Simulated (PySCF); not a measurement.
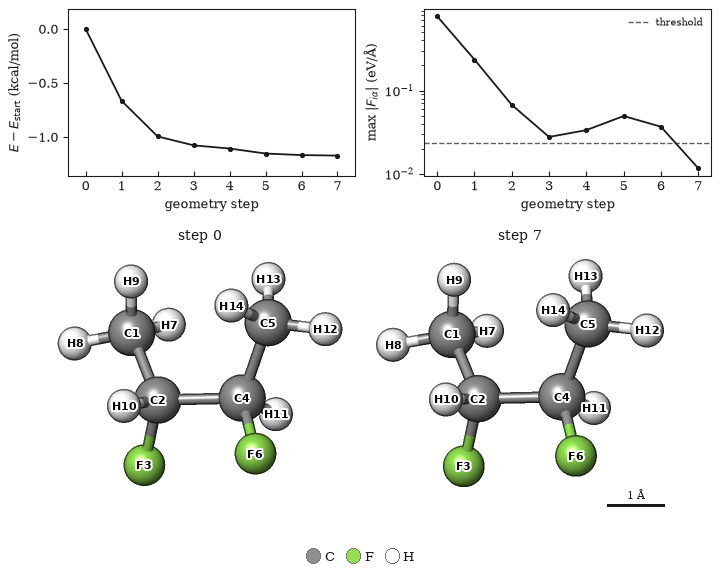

First and last geometry of a relaxation of C4H8F2, with the history of the run. A ball-and-stick model, seen at a tilt.

The start comes from GFN2-xTB.

These are results of PySCF 2.14.0, density-fitted response routines, PBE0-D3(BJ)/def2-SVP geometry optimisation, gas phase, not measurements. 

What do the curves and the structures tell?

Answer. It converged. Over 7 geometry steps the energy falls by 1.17 kcal/mol. Largest force component: 0.78 eV/Å at the start, 0.012 eV/Å at the end. The largest move after the best rigid fit is that of H7, 0.15 Å. By element the largest moves are H 0.15 Å, F 0.10 Å, C 0.06 Å. Some distances before and after: C2–C4 1.533 → 1.517 Å, C1–H9 1.085 → 1.099 Å, C1–H7 1.087 → 1.101 Å, C1–C2 1.520 → 1.510 Å. The run took about 50 core-seconds on a shared host.

```
step  E − E(0), kcal/mol  largest force component, eV/Å
   0                0.00                         0.7772
   1               -0.67                         0.2352
   2               -0.99                         0.0673
   3               -1.08                         0.0277
   4               -1.11                         0.0335
   5               -1.15                         0.0494
   6               -1.17                         0.0368
   7               -1.17                         0.0117
```
